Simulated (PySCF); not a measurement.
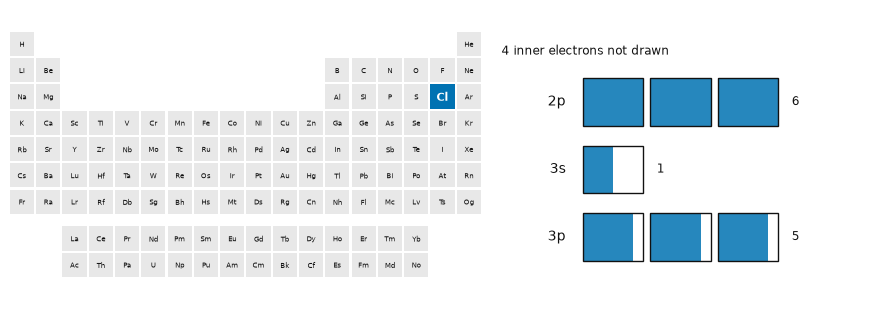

**Figure 1.** Left, the place of chlorine in the periodic table; right, the outer shells of the nominal configuration: a box for each of the 2l + 1 orbitals, shaded by the share of the shell that is filled, with the electron count at the right.

Cl⁺: atomic calculation

System: Cl⁺, configuration 1s2 2s2 2p6 3s1 3p5, multiplicity 3.
Method: unrestricted HF, x2c-TZVPPall, spin-free X2C-1e, Gaussian nucleus (PySCF).

### The input
```python
from pyscf import gto, scf, dft, mp, cc
import basis_set_exchange as bse
mol = gto.M(atom="Cl 0 0 0", charge=1, spin=2, symmetry="D2h",
            basis=gto.basis.parse(bse.get_basis("x2c-TZVPPall", elements=["Cl"], fmt="nwchem")),
            nucmod="G")
mf = scf.UHF(mol).sfx2c1e()
mf.irrep_nelec = {'Ag': (3, 2), 'B1u': (2, 2), 'B2u': (2, 2), 'B3u': (2, 1)}
mf.kernel()
```

The script is an equivalent of what the driver set up; the driver started from orbitals of its own, so the log can be shorter than this script's would be, and it computed the properties (radii, ⟨L²⟩, response) afterwards. It held the occupations shell by shell, which the script's counts by irreducible representation don't always enforce.

### Output (extracts)
```
damping factor = 0
level_shift factor = 0
DIIS = <class 'pyscf.scf.diis.CDIIS'>
diis_start_cycle = 1
diis_space = 10
diis_damp = 0
SCF conv_tol = 1e-09
SCF conv_tol_grad = None
number electrons alpha = 9  beta = 7
cycle= 1 E= -459.923474785914  delta_E= -0.00328  |g|= 0.0194  |ddm|= 0.0392
cycle= 2 E= -459.923692694803  delta_E= -0.000218  |g|= 0.00598  |ddm|= 0.0107
cycle= 3 E= -459.923716661551  delta_E= -2.4e-05  |g|= 0.000434  |ddm|= 0.00504
cycle= 4 E= -459.923716831368  delta_E= -1.7e-07  |g|= 0.000117  |ddm|= 0.000612
cycle= 5 E= -459.923716845579  delta_E= -1.42e-08  |g|= 3.03e-05  |ddm|= 0.000211
cycle= 6 E= -459.923716846454  delta_E= -8.75e-10  |g|= 5.14e-06  |ddm|= 5.93e-05
converged SCF energy = -459.923716846454  <S^2> = 2.0125909  2S+1 = 3.0083822
```

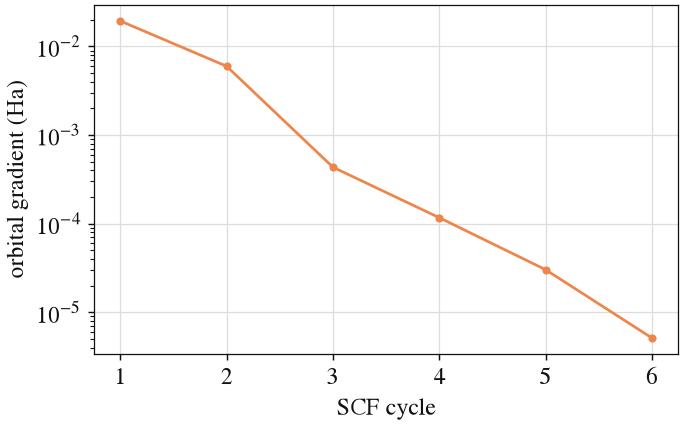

**Figure 2.** Convergence: orbital gradient against the SCF cycle. The residual falls at every step. It goes from 0.019 to 5.1×10⁻⁶ in 6 steps.

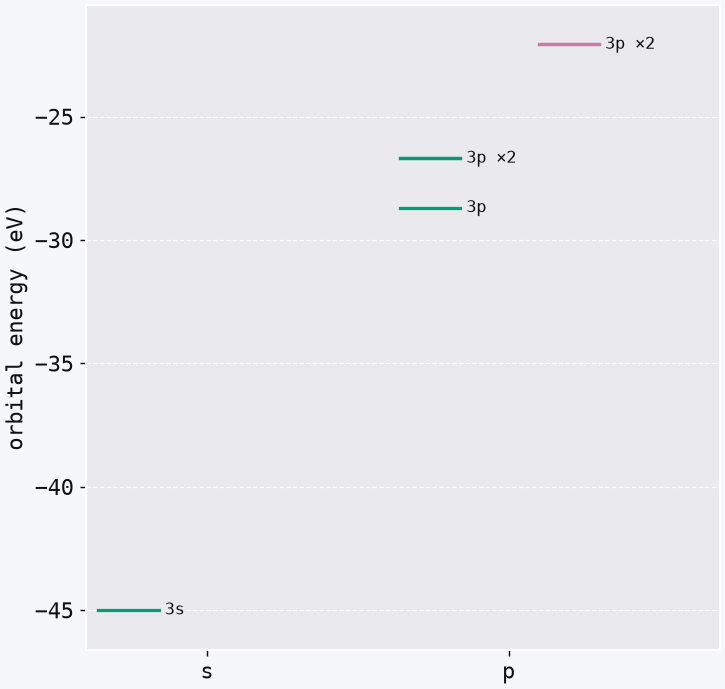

**Figure 3.** Orbital energies of the mean field, from the top down to −45.0 eV, by angular momentum, α spin at the left of each column and β at the right; ×n counts the orbitals under one label. Empty levels that the record names by l alone aren't drawn. The highest filled orbital is 3p β at −22.1 eV, the lowest empty one s β at −24.9 eV.

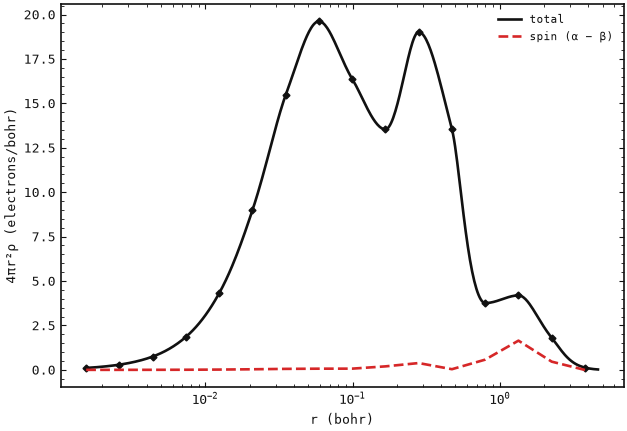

**Figure 4.** Spherically averaged radial density 4πr²ρ of the mean field and its spin part; markers are the stored points, which are sparse, and the line is a monotone interpolation between them. The largest stored value is 19.6 electrons/bohr at r = 0.059 bohr. Root-mean-square radii of the shells: 1s 0.105, 2p 0.450, 2s 0.479, 3s 1.59, 3p 1.86 bohr.

### Summary

- outcome: converged
- total energy: −459.923717 hartree
- ⟨S²⟩: 2.013
- ⟨L²⟩: 2.01
- SCF iterations: 6
- hardware: 1 CPU thread, shared host

### Notes

The driver held the occupations shell by shell, and empty s levels lie below the filled 3p. This is not the ground configuration of the species.
